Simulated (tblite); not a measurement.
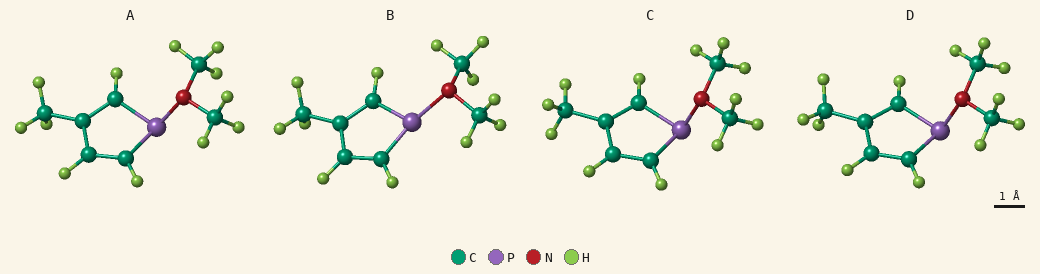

4 geometries from one relaxation of C7H12NP, in shuffled order. The picture is a ball-and-stick view, seen at a tilt.

Theory: GFN2-xTB geometry optimisation, gas phase in tblite 0.8.0. 

> Order the frames from highest to lowest energy.

B, A, D, C. They are steps 0, 21, 64, 132, at +1.755 eV, +0.161 eV, +0.021 eV relative to the last. An H atom moves most after the best rigid fit: 1.08 Å. Largest moves by element: H 1.08 Å, P 0.98 Å, N 0.54 Å, C 0.46 Å. Among the contacts that change: C–P 1.682 → 1.810 Å, C–C 1.374 → 1.449 Å, N–P 1.816 → 1.749 Å, C–H 1.129 → 1.088 Å. Among the angles between lasting bonds that change: C–P–N 144.5° → 101.3°, N–P–C 118.7° → 101.7°, P–C–H 117.1° → 124.1°. Groups turn about C–C by about 35°. Over 132 geometry steps the energy falls by 1.755 eV.

The GFN2-xTB geometry optimisation behind this (21 atoms in its input) needed 1.1 s of wall time on one thread of Arm Neoverse V1, with a peak memory of 0.18 GiB. The host was shared, so the time is rough.
